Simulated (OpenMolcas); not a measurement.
## Run report: SnS, single-point calculation

The run: single-point calculation of SnS. Method and program: CASPT2/def2-TZVP (OpenMolcas 26.06).

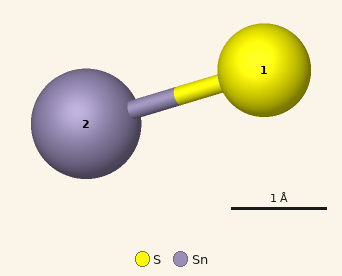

Fig. 1: The structure as given in the input (ball-and-stick view, seen at a tilt; atoms are numbered from 1 in the order of the input). Sticks mark near contacts. Bond lengths as drawn: S–Sn 2.21 Å.

## Input
```
&GATEWAY
Coord=geom.xyz
Basis=def2-TZVP
Group=NoSym
RICD
&SEWARD
&RASSCF
FileOrb=$CurrDir/step2.RasOrb
Spin=1
Nactel=2 0 0
Inactive=18
Ras2=2
OrbListing=Nothing
OrbAppear=Compact
&CASPT2
Imaginary=0.2
```

## File geom.xyz
```
2

S      0.000000     0.000000     0.000000
Sn     0.000000     0.000000     2.209026
```

Launched with:
```bash
export MOLCAS_MEM=1860
pymolcas step3.inp > step3.log
```

## What the program printed
```
--- Start Module: gateway ---

                                              &GATEWAY

                       available to each process: 1.9 GB of memory, 1 thread

++    Symmetry information:
      ---------------------

                    Character Table for C1

                             E
                    a        1  x, y, xy, Rz, z, xz, Ry, yz, Rx, I
--

++    Basis set information:
      ----------------------

      Basis set label: S.DEF2-TZVP.........

      Electronic valence basis set:
      ------------------
      Associated Effective Charge  16.000000 au
      Associated Actual Charge     16.000000 au
      Nuclear Model: Point charge

      Shell  nPrim  nBasis  Cartesian Spherical Contaminant
         s      14       5        X
         p       9       5        X
         d       3       2                 X
         f       1       1                 X

      Basis set label: SN.DEF2-TZVP....ECP.....

      Electronic valence basis set:
      ------------------
      Associated Effective Charge  22.000000 au
      Associated Actual Charge     50.000000 au
      Nuclear Model: Point charge

      Shell  nPrim  nBasis  Cartesian Spherical Contaminant
         s      10       6        X
         p       9       5        X
         d       8       3                 X
         f       2       2                 X

      Pseudo Potential specification:
      =======================================

      Number of Core Electrons:  28

      Potential  nTerms
           H       2
         s-H       4
         p-H       6
         d-H       6

      Effective Core Potential specification:
      =======================================
--

++    Molecular structure info:
      -------------------------

                    ************************************************
                    **** Cartesian Coordinates / bohr, angstrom ****
                    ************************************************

     Center  Label                x              y              z                     x              y              z
        1      S1               0.000000       0.000000       0.000000              0.000000       0.000000       0.000000
        2      SN2              0.000000       0.000000       4.174454              0.000000       0.000000       2.209026
--

            Nuclear Potential Energy             84.32240187 au

--- Stop Module: gateway /rc=_RC_ALL_IS_WELL_ ---

--- Start Module: seward ---

                                              &SEWARD

                       available to each process: 1.9 GB of memory, 1 thread

               SEWARD will generate:
                  Multipole Moment integrals up to order  2
                  Kinetic Energy integrals
                  Nuclear Attraction integrals (point charge)
                  One-Electron Hamiltonian integrals modified with ECP contributions
                  Velocity integrals
                  Pseudo Potential integrals
                  Orbital angular momentum around (  0.0000   0.0000   3.2957 )
                  Velocity quadrupole around (  0.0000   0.0000   3.2957 )
                  RI decomposed two-electron repulsion integrals stored Cholesky style
                   - acCD auxiliary basis
                   - CD Threshold:   1.00E-04

                   Integrals are discarded if absolute value <: 1.00E-14
                   Integral cutoff threshold is set to       <: 1.00E-16

            Nuclear Potential Energy             84.32240187 au

      Basis set specifications :
      Symmetry species         a
      Basis functions           87

--- Stop Module: seward /rc=_RC_ALL_IS_WELL_ ---
--- Module seward spent 1 second ---

--- Start Module: rasscf ---

                                              &RASSCF

                       available to each process: 1.9 GB of memory, 1 thread

      Header of the ONEINT file:
      --------------------------

      OrdInt status: non-squared

      Cartesian coordinates in angstrom:
      -----------------------------------------------------
      No.  Label        X            Y            Z
      -----------------------------------------------------
       1   S1         0.00000000   0.00000000   0.00000000
       2   SN2        0.00000000   0.00000000   2.20902600
      -----------------------------------------------------
      Nuclear repulsion energy =   84.32240187

++    Wave function specifications:
      -----------------------------

      Number of closed shell electrons          36
      Number of electrons in active shells       2
      Max number of holes in RAS1 space          0
      Max nr of electrons in RAS3 space          0
      Number of inactive orbitals               18
      Number of active orbitals                  2
      Number of secondary orbitals              67
      Spin quantum number                      0.0
      State symmetry                             1
--

++    Orbital specifications:
      -----------------------

      Symmetry species                           1
                                                 a
      Frozen orbitals                            0
      Inactive orbitals                         18
      Active orbitals                            2
      RAS1 orbitals                              0
      RAS2 orbitals                              2
      RAS3 orbitals                              0
      Secondary orbitals                        67
      Deleted orbitals                           0
      Number of basis functions                 87
--

++    CI expansion specifications:
      ----------------------------

      Number of CSFs                             3
      Number of spin combinations                3
      Number of determinants                     4
      Number of root(s) required                 1
      Root chosen for geometry opt.              1
      CI root used                               1

      highest root included in the CI            1
      max. size of the explicit Hamiltonian      3
--

++    Optimization specifications:
      ----------------------------

      RASSCF algorithm: LK RI/DF
      Maximum number of macro iterations       200
      Maximum number of SX iterations          100
      Threshold for RASSCF energy            1.000E-08
      Threshold for max MO rotation          1.000E-01
      Threshold for max BLB element          1.000E-04
      Level shift parameter                  5.000E-01
      Make Quasi-Newton update
--

      The MO-coefficients are taken from the file:
      step2.RasOrb
      Title: RASSCF average (pseudo-natural) orbitals

      Total molecular charge    0.00

      ************************************************************************************************************************
      *                                            Wave function control section                                             *
      ************************************************************************************************************************

                                         RASSCF iterations: Energy and convergence statistics
                                         ----------------------------------------------------

          iter iter root      energy       change     param      element    value   shift minimum  type update hh:mm:ss
 Nr of preliminary CI iterations:   1
        1   1    4    1  -610.95000886    0.00E+00  -5.51E-05   17  21 1 -3.90E-05   0.18   0.00    SX    NO    0:00:00
        2   1    4    1  -610.95000887   -9.42E-09  -5.34E-05   19  29 1  1.18E-05   0.18   0.00    SX    NO    0:00:00
        3   1    4    1  -610.95000887   -1.73E-09  -3.66E-05   17  21 1 -1.96E-05   0.18   0.00    SX    NO    0:00:00
        4   1    3    1  -610.95000887   -2.17E-09  -2.98E-05   19  29 1  8.62E-06   0.18   0.00    SX    NO    0:00:00
      Convergence after  4 iterations
        5   1    3    1  -610.95000887   -7.30E-10  -2.98E-05   17  21 1 -1.14E-05   0.18   0.00    SX    NO    0:00:00

      ************************************************************************************************************************
                                                      Wave function printout:
                       occupation of active orbitals, and spin coupling of open shells (u,d: Spin up or down)
      ************************************************************************************************************************

      Note: transformation to natural orbitals
      has been made, which may change the order of the CSFs.

      printout of CI-coefficients larger than  0.05 for root  1
      energy=    -610.950009
      conf/sym  11     Coeff  Weight
             1  20   0.98539 0.97100
             3  02  -0.17029 0.02900

      Natural orbitals and occupation numbers for root  1
      sym 1:   1.942000   0.058000

      ************************************************************************************************************************
      *                                                    Final results                                                     *
      ************************************************************************************************************************

++    Final optimization conditions:
      ------------------------------

      Average CI energy                            -610.95000887
      RASSCF energy for state  1                   -610.95000887
      Super-CI energy                                -0.00000000
      RASSCF energy change                           -0.00000000
      Max change in MO coefficients               3.555E-05
      Max non-diagonal density matrix element    -2.985E-05
      Maximum BLB matrix element                 -1.145E-05
      (orbital pair  17,  21 in symmetry   1)
      Norm of electronic gradient            2.839E-05
--

      Final state energy(ies):
      ------------------------

::    RASSCF root number  1 Total energy:   -610.95000887
      Von Neumann Entropy (Root   1) =  0.18935

      Mulliken population analysis for root number:  1
      -----------------------------------------------

++    Molecular charges:
      ------------------

      Mulliken charges per centre
      ---------------------------

                S1      SN2
      Total   16.5334 21.4666

      N-E     -0.5334  0.5334

      Total electronic charge=   38.000000

      Total            charge=   -0.000000
--

      Expectation values of various properties for root number:  1
      -----------------------------------------------------------

++    Molecular properties:
      ---------------------

      Charge (e):
                      =   -0.0000
      Dipole Moment (debye):
      Origin of the operator (angstrom)=    0.0000    0.0000    1.7440
                   X= -1.1837E-14               Y=  6.0123E-15               Z=  3.6049E+00           Total=  3.6049E+00
      Quadrupole Moment (debye*angstrom):
      Origin of the operator (angstrom)=    0.0000    0.0000    1.7440
                  XX= -3.6721E+01              XY= -3.2638E-01              XZ= -5.6559E-14              YY= -3.6736E+01
                  YZ= -2.9538E-14              ZZ= -4.3655E+01
      In traceless form (debye*angstrom)
                  XX=  3.4743E+00              XY= -4.8958E-01              XZ= -8.4838E-14              YY=  3.4522E+00
                  YZ= -4.4307E-14              ZZ= -6.9265E+00
--

      Average orbitals are written to the RASORB file
      Natural orbitals for root   1 are written to the RASORB.1 file
      Spin density orbitals for root   1 are written to the SPDORB.1 file

--- Stop Module: rasscf /rc=_RC_ALL_IS_WELL_ ---
--- Module rasscf spent 1 second ---

--- Start Module: caspt2 ---

                                              &CASPT2

                       available to each process: 1.9 GB of memory, 1 thread

++    Wave function specifications:
      -----------------------------

      Number of closed shell electrons          26
      Number of electrons in active shells       2
      Max number of holes in RAS1 space          0
      Max number of electrons in RAS3 space      0
      Number of inactive orbitals               13
      Number of active orbitals                  2
      Number of secondary orbitals              67
      Spin quantum number                      0.0
      State symmetry                             1
      Number of CSFs                             3
      Number of CASSCF root(s) available         1
      CASPT2 state passed to geometry opt.       1
      A file JOBMIX will be created
      This is a CASSCF or RASSCF reference function
--

++    Orbital specifications:
      -----------------------

      Symmetry species                           1
                                                 a
      Frozen orbitals                            5
      Inactive orbitals                         13
      Active orbitals                            2
      Secondary orbitals                        67
      Deleted orbitals                           0
      Number of basis functions                 87
--

++    CASPT2 specifications:
      ----------------------

      Type of calculation                        SS-CASPT2
      Fock operator                              state-specific
      IPEA shift                                 0.25
      Real shift                                 0.00
      Imaginary shift                            0.20
      The input orbitals will be transformed to quasi-canonical
--

--------------------------------------------------------------------------------
 Estimated memory requirements:
  POLY3 :                   250070
  RHS:                      691492
  SIGMA :                   664596
  PRPCTL:                        0
 Available workspace:    232484813

++ CASPT2 computation for group   1

********************************************************************************
 Multi-State initialization phase begins for group   1
--------------------------------------------------------------------------------
********************************************************************************
 Compute H0 matrices for state    1
--------------------------------------------------------------------------------
--------------------------------------------------------------------------------
 H0 matrices have been computed.

********************************************************************************
  CASPT2 EQUATION SOLUTION
--------------------------------------------------------------------------------

  Total nr of CASPT2 parameters:
   Before reduction:      536120
   After  reduction:      525129

 Variance of |WF0>:       2.6446656198

 The contributions to the second order correlation energy in atomic units.
-----------------------------------------------------------------------------------------------------------------------------
  IT.      VJTU        VJTI        ATVX        AIVX        VJAI        BVAT        BJAT        BJAI        TOTAL       RNORM
-----------------------------------------------------------------------------------------------------------------------------
   1    -0.000000   -0.001968   -0.000000   -0.026515   -0.020038   -0.008196   -0.060314   -0.396417   -0.513449    0.006653
   2    -0.000000   -0.002067   -0.000000   -0.027093   -0.020261   -0.008204   -0.060345   -0.396490   -0.514461    0.001071
   3    -0.000000   -0.002069   -0.000000   -0.027093   -0.020261   -0.008204   -0.060357   -0.396489   -0.514473    0.000210
   4    -0.000000   -0.002071   -0.000000   -0.027080   -0.020257   -0.008204   -0.060356   -0.396488   -0.514456    0.000036
   5    -0.000000   -0.002071   -0.000000   -0.027080   -0.020257   -0.008204   -0.060355   -0.396488   -0.514456    0.000006
   6    -0.000000   -0.002071   -0.000000   -0.027080   -0.020257   -0.008204   -0.060356   -0.396488   -0.514456    0.000001
-----------------------------------------------------------------------------------------------------------------------------

  FINAL CASPT2 RESULT:

      Reference energy:        -610.9500088723
      E2 (Non-variational):      -0.5144558801
      Shift correction:          -0.0035263062
      E2 (Variational):          -0.5179821863
      Total energy:            -611.4679910586
      Residual norm:              0.0000001749
      Reference weight:           0.85516

      Contributions to the CASPT2 correlation energy
      Active & Virtual Only:         -0.0082038621
      One Inactive Excited:          -0.0874356833
      Two Inactive Excited:          -0.4188163347

++ Denominators, etc.
--------------------------------------------------------------------------------------------------------------
 Report on small energy denominators, large coefficients, and large energy contributions.
CASE  SYMM ACTIVE-MIX  NON-ACTIVE INDICES          DENOMINATOR     RHS VALUE       COEFFICIENT     CONTRIBUTION
VJTIP    1  Mu1.0001  In1.016 In1.016               1.34040922      0.03894505     -0.03008917     -0.00117182
AIVX     1  Mu1.0002  In1.017 Se1.021               0.84356975     -0.05123071      0.05799262     -0.00297100
AIVX     1  Mu1.0003  In1.017 Se1.021               0.97247823      0.04245843     -0.04243786     -0.00180184
AIVX     1  Mu1.0002  In1.018 Se1.022               0.93348330      0.02863405     -0.03124933     -0.00089479
AIVX     1  Mu1.0002  In1.018 Se1.025               1.06988317      0.03524450     -0.03345757     -0.00117920
AIVX     1  Mu1.0002  In1.016 Se1.028               1.30245576      0.04535809     -0.03341001     -0.00151541
AIVX     1  Mu1.0002  In1.018 Se1.028               1.11501365     -0.03397127      0.02872891     -0.00097596
VJAIP    1  Mu1.0001  Se1.029 In1.018 In1.016       1.27988001      0.04018063     -0.03423579     -0.00137562
BJATM    1  Mu1.0001  In1.017 Se1.036 Se1.035       1.83720155     -0.09669510      0.05201686     -0.00502978
BJAIP    1  Se1.021 In1.016 Se1.021 In1.016         1.09632515      0.03377636     -0.02981643     -0.00100709
BJAIP    1  Se1.021 In1.017 Se1.021 In1.017         0.72668164      0.03638085     -0.04653916     -0.00169313
BJAIP    1  Se1.021 In1.017 Se1.033 In1.017         1.18870463      0.03105453     -0.02540551     -0.00078896
BJAIP    1  Se1.033 In1.017 Se1.033 In1.017         1.65072761      0.04623940     -0.02760628     -0.00127650
BJAIP    1  Se1.035 In1.017 Se1.035 In1.017         1.87345690      0.05237468     -0.02764116     -0.00144770
BJAIP    1  Se1.036 In1.017 Se1.036 In1.017         1.87372391      0.05287617     -0.02790193     -0.00147535
BJAIP    1  Se1.021 In1.016 Se1.021 In1.018         0.90888304      0.02517015     -0.02641445     -0.00066486
BJAIP    1  Se1.021 In1.016 Se1.031 In1.018         1.23372767      0.03283343     -0.02593171     -0.00085143
BJAIP    1  Se1.021 In1.018 Se1.021 In1.018         0.72144093      0.01979729     -0.02548289     -0.00050449
BJAIP    1  Se1.025 In1.018 Se1.025 In1.018         1.17930849      0.03244956     -0.02674650     -0.00086791
BJAIM    1  Se1.070 In1.010 Se1.070 In1.011         7.76293274      0.20943735     -0.02696125     -0.00564669
BJAIM    1  Se1.021 In1.016 Se1.027 In1.017         1.18556766      0.03216780     -0.02638205     -0.00084865
BJAIM    1  Se1.021 In1.017 Se1.021 In1.018         0.81659520     -0.02696707      0.03115498     -0.00084016
BJAIM    1  Se1.021 In1.017 Se1.024 In1.018         0.95299507     -0.03146768      0.03162686     -0.00099522
BJAIM    1  Se1.021 In1.017 Se1.027 In1.018         0.99812555      0.02627778     -0.02531090     -0.00066511
--

   (Skipping property calculation,
    use PROP keyword to activate)
--

  Total CASPT2 energies:
::    CASPT2 Root  1     Total energy:   -611.46799106

  A NEW JOBIPH FILE NAMED 'JOBMIX' IS PREPARED.
********************************************************************************
--- Stop Module: caspt2 /rc=_RC_ALL_IS_WELL_ ---
--- Module caspt2 spent 1 second ---

.##################.
.# Happy landing! #.
.##################.

    Timing: Wall=4.79 User=4.18 System=0.59
```

## Key numbers

```csv
quantity,value
outcome,converged
total energy,−611.467991 hartree
CASSCF energy,−610.950009 hartree
basis functions,87
hardware,"1 thread of Arm Neoverse V1, 24 GiB of memory available, shared host"
wall time,5.1 s
peak memory,0.083 GiB
```
